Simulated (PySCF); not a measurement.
## What a change does: single-point calculation on C5H15OW

System: C5H15OW, charge −1.
Method of run 1: RKS wB97X, W def2-SVP with ECP60, O def2-SVP, C def2-SVP, H def2-SVP; non-relativistic Hamiltonian with a scalar-relativistic core potential; density fitting (PySCF 2.14.0).

Text and figures count atoms from 1; the logs count them from 0 in places.

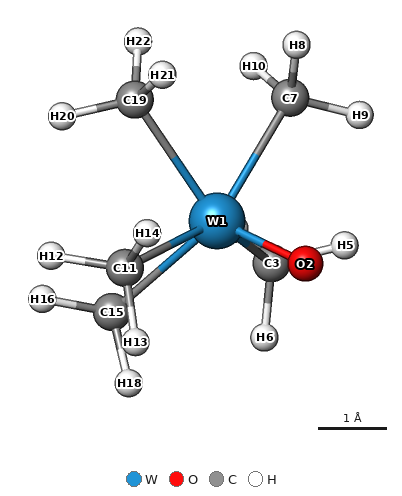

The structure as given in the input (ball-and-stick view, seen at a tilt; atoms are numbered from 1 in the order of the input). Sticks mark near contacts. Bond lengths as drawn: C–H 1.11 Å, C–W 2.24 to 2.26 Å and O–W 1.73 Å.

The input, run 1:
```python
mol = gto.M(atom='''
W      0.13958    -0.02885     0.08052
O      1.60350    -0.13300     0.99431
C     -0.93523     1.37024     1.46260
H     -2.02137     1.41511     1.22178
H     -0.84378     1.04351     2.52071
H     -0.54289     2.40818     1.38557
C     -1.08269    -1.37535     1.38916
H     -0.81163    -2.44393     1.24542
H     -0.94826    -1.12673     2.46412
H     -2.16862    -1.28370     1.16170
C      1.45866    -0.06064    -1.75731
H      0.95347     0.00031    -2.74282
H      2.17388     0.78964    -1.68417
H      2.05129    -1.00311    -1.73312
C     -0.37976     1.79822    -1.12452
H     -0.45873     1.58796    -2.21348
H     -1.30989     2.31368    -0.79822
H      0.44860     2.53231    -1.00573
C     -0.59869    -1.70821    -1.22463
H     -0.63594    -1.43448    -2.30210
H      0.11942    -2.55454    -1.13875
H     -1.59466    -2.10662    -0.93021''',
    basis={'W': 'def2-SVP', 'O': 'def2-SVP', 'C': 'def2-SVP', 'H': 'def2-SVP'},
    ecp={'W': 'def2-SVP'},
    charge=-1, spin=0)
mf = dft.RKS(mol, xc='WB97X')
mf.grids.atom_grid = (75, 302)  # f atoms: at least (60, 302), unpruned
mf = mf.density_fit()  # W def2-universal-JKFIT, O def2-universal-JKFIT, C def2-universal-JKFIT, H def2-universal-JKFIT
mf.conv_tol = 1e-08; mf.max_cycle = 55
mf.kernel(dm0)
```

The script is an equivalent of the set-up of the self-consistent field. The run itself was carried out by a driver, which started from the orbitals of the step before it where there was one and computed the further properties.

Command:
```bash
OMP_NUM_THREADS=4 python <driver script>
```

Hardware: 4 threads of Arm Neoverse V1, 24 GiB of memory available, shared host.

Output (run 1):
```
init E= -341.628703070697
  HOMO = -0.156242462717266  LUMO = 0.218315063025879  gap/eV = 10.19223
cycle= 1 E= -341.638643385599  delta_E= -0.00994  |g|= 0.148  |ddm|= 0.368
  HOMO = -0.176876770416474  LUMO = 0.18533054805335  gap/eV = 9.85616
cycle= 2 E= -341.627199263333  delta_E= 0.0114  |g|= 0.285  |ddm|= 0.371
  HOMO = -0.166375896331019  LUMO = 0.202778647853065  gap/eV = 10.04521
cycle= 3 E= -341.643212585209  delta_E= -0.016  |g|= 0.026  |ddm|= 0.219
  HOMO = -0.164554959373419  LUMO = 0.207082623264908  gap/eV = 10.11277
cycle= 4 E= -341.643344179467  delta_E= -0.000132  |g|= 0.0105  |ddm|= 0.0298
  HOMO = -0.164848724933147  LUMO = 0.205929107460131  gap/eV = 10.08938
cycle= 5 E= -341.643378085353  delta_E= -3.39e-05  |g|= 0.002  |ddm|= 0.0194
  HOMO = -0.165144193310166  LUMO = 0.205735910783502  gap/eV = 10.09216
cycle= 6 E= -341.643379991121  delta_E= -1.91e-06  |g|= 0.000728  |ddm|= 0.00403
  HOMO = -0.165048393845389  LUMO = 0.205783246426358  gap/eV = 10.09084
cycle= 7 E= -341.643380581438  delta_E= -5.9e-07  |g|= 0.000171  |ddm|= 0.00288
  HOMO = -0.165037695414259  LUMO = 0.205787282194243  gap/eV = 10.09066
cycle= 8 E= -341.643380624349  delta_E= -4.29e-08  |g|= 0.000105  |ddm|= 0.000759
  HOMO = -0.165038530328882  LUMO = 0.205789007421455  gap/eV = 10.09073
cycle= 9 E= -341.643380630558  delta_E= -6.21e-09  |g|= 2.83e-05  |ddm|= 0.000253
  HOMO = -0.165039632453617  LUMO = 0.205785836265834  gap/eV = 10.09067
Extra cycle  E= -341.643380631111  delta_E= -5.54e-10  |g|= 2.52e-05  |ddm|= 8.19e-05
converged SCF energy = -341.643380631111
```

For run 2 the input was changed thus:
```diff
-mf = dft.RKS(mol, xc='WB97X')
+mf = dft.RKS(mol, xc='PBE')
-mf.conv_tol = 1e-08; mf.max_cycle = 55
+mf.conv_tol = 1e-09; mf.max_cycle = 55
```

Predict how the results change.

The total energies belong to different methods, so their difference says nothing on which is more stable or more accurate. The largest force goes from 1.418 to 0.021 eV/Å. The HOMO goes from −4.49 to −0.93 eV. The LUMO goes from 5.60 to 2.65 eV. The functional changes from WB97X to PBE. Exact exchange removes part of the self-interaction error of semilocal functionals, which pushes filled and empty levels apart.

Output (run 2):
```
init E= -341.389782392068
  HOMO = -0.0340657098776323  LUMO = 0.0972837013693741  gap/eV = 3.57420
cycle= 1 E= -341.389782600288  delta_E= -2.08e-07  |g|= 0.000815  |ddm|= 0.00458
  HOMO = -0.0340247095810726  LUMO = 0.0974622602845905  gap/eV = 3.57794
cycle= 2 E= -341.389780408091  delta_E= 2.19e-06  |g|= 0.00315  |ddm|= 0.00383
  HOMO = -0.0340638125617179  LUMO = 0.0973399848935017  gap/eV = 3.57568
cycle= 3 E= -341.389782681078  delta_E= -2.27e-06  |g|= 0.000649  |ddm|= 0.00292
  HOMO = -0.0340593425252151  LUMO = 0.0973225061953968  gap/eV = 3.57508
cycle= 4 E= -341.389782772501  delta_E= -9.14e-08  |g|= 5.47e-05  |ddm|= 0.000566
  HOMO = -0.0340591837177353  LUMO = 0.0973253746555933  gap/eV = 3.57516
cycle= 5 E= -341.389782773157  delta_E= -6.56e-10  |g|= 2.61e-05  |ddm|= 8.95e-05
  HOMO = -0.0340597228224919  LUMO = 0.0973221704148131  gap/eV = 3.57508
Extra cycle  E= -341.389782772153  delta_E= 1e-09  |g|= 6.75e-05  |ddm|= 9.85e-05
converged SCF energy = -341.389782772153
```

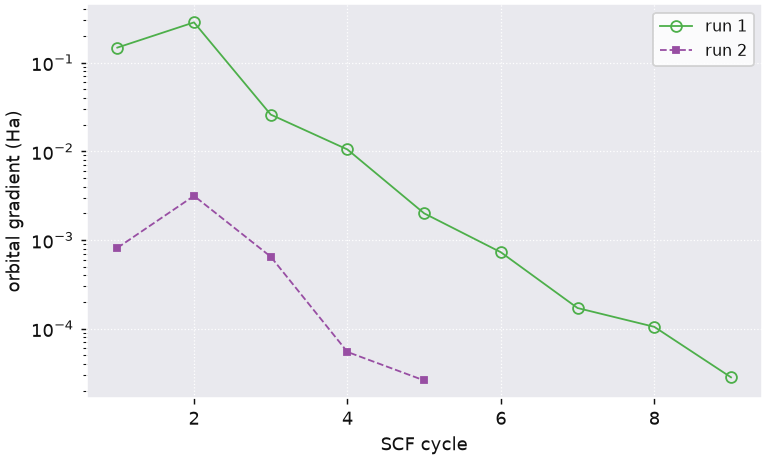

Convergence of the two runs: orbital gradient against the SCF cycle. Run 1 takes 9 cycles in all, and run 2 takes 5.

The two runs side by side:

```tsv
quantity	run 1	run 2
outcome	converged	converged
total energy (hartree)	−341.643381	−341.389783
HOMO (eV)	−4.49	−0.93
LUMO (eV)	5.60	2.65
largest force (eV/Å)	1.418	0.021
basis functions	191	191
wall time (shared host)	22 s	18 s
```
